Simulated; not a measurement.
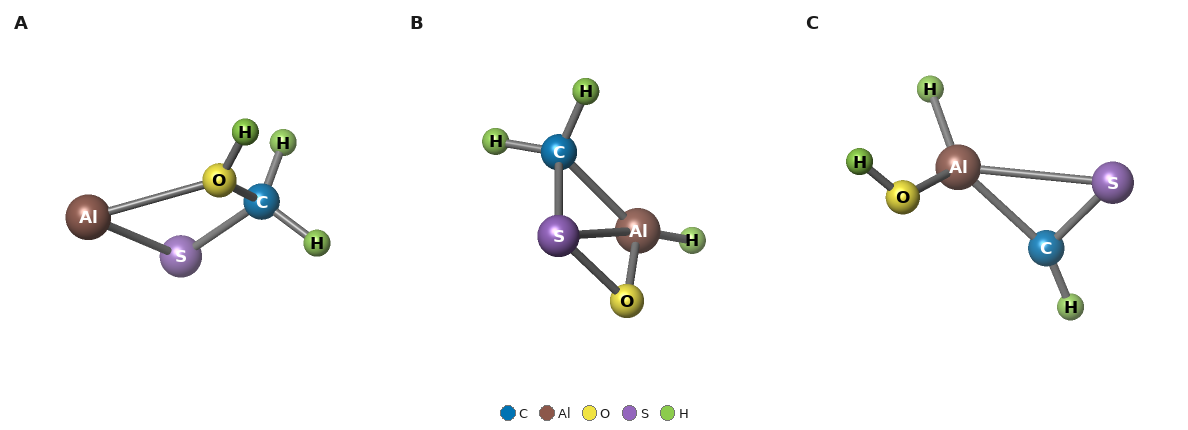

3 stationary structures of one formula. Geometries: PBE0-D4/def2-TZVP. Electronic energies: B3LYP-D4/def2-TZVPP, without zero-point energy. No frequency run is at hand to confirm each as a minimum. Each is one conformer, not always the lowest.

Rank them by energy, lowest first.

Answer. C is lowest (C1); A lies 46.6 kJ/mol above it (C1), B lies 67.3 kJ/mol above it (Cs).

Time and hardware: 3 timed runs behind this (B3LYP-D4/def2-TZVPP; inputs of 7 atoms) took 2.5 to 2.8 s of wall time each, on 2 threads of Arm Neoverse V2. The hosts were shared with other jobs. The program was a development build.
